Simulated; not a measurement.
This input was run:

```
crystal:
  lattice:
    - [-3.7798870562, 3.1474365116, 3.1898625586]
    - [3.7798870562, -3.1474365116, 3.1898625586]
    - [3.7798870562, 3.1474365116, -3.1898625586]
  atoms:
    - { symbol: Cs, position: [0.0, 0.5, 0.5] }
    - { symbol: As, position: [0.0, 0.0, 0.0] }
    - { symbol: H, position: [0.6518194584, 0.8269711679, 0.8248482905] }
    - { symbol: H, position: [0.3481805416, 1.1730288321, 1.1751517095] }
    - { symbol: H, position: [0.9978771227, 0.1730288321, -0.1751517095] }
    - { symbol: H, position: [0.0021228773, -0.1730288321, 0.1751517095] }
kpoints:
  mp_grid: { grid: [6, 6, 6] }
  band_path:
    path:
      - [0.0, 0.0, 0.0]
      - [-0.5, 0.5, 0.5]
      - [-0.423339013, 0.423339013, 0.576660987]
      - [0.423339013, -0.423339013, 0.423339013]
      - [0.4280435743, 0.4280435743, -0.4280435743]
      - [-0.4280435743, 0.5719564257, 0.4280435743]
      - [0.0, 0.0, 0.5]
      - [0.25, 0.25, 0.25]
      - [0.0, 0.5, 0.0]
    npoints: 1
hamiltonian:
  xc: r2scan
  dispersion: rvv10
scf:
  occupations: { method: fermi_dirac, width: 0.03 }
  n_extra_bands: 5
output:
  forces: true
  stress: true
  eigenvalues: true
  write_density: true
  write_potential: true
  elf: true
  volumetric_format: npy
```

Run as:
```bash
dft run input.yaml --threads 2 --pin off --max-ram 2211MiB --backend cpu --events-out ev --progress --plain --runs-dir out
```

What will the density of states look like?

There is a gap; over the k points computed it is 1.16 eV (direct among those points). The upper group of valence states starts about 1.1 eV under the valence-band top, with a gap beneath it; it holds about 4 electrons a cell. Within the window shown, the tallest peak of the filled states lies 8.7 eV under the valence-band top, at about 15 states per eV and cell.

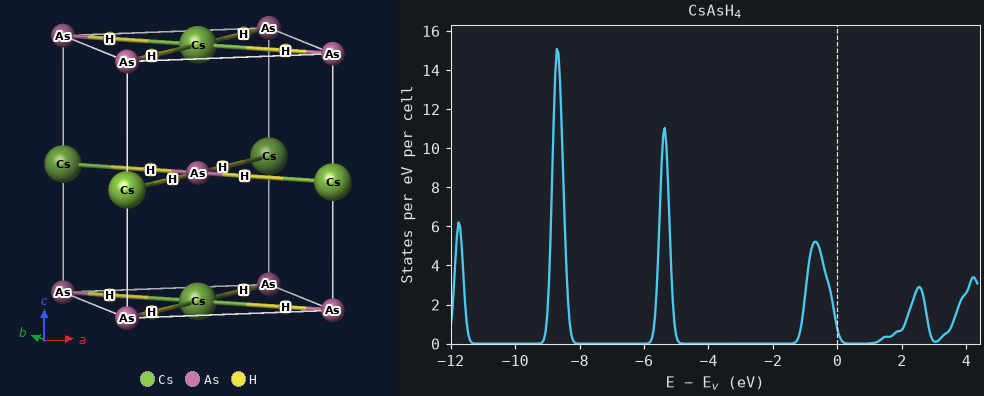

Density of states, beside the structure. Energies are counted from the top of the valence band. The curve is built from the levels of the k mesh with Gaussians 0.3 eV wide, which also blur the band edges.

The r2SCAN+rVV10 single point behind this (6 atoms in its input) needed 17 s (wall time) on 2 threads of Arm Neoverse V2. The host was shared, and the program was a development build.
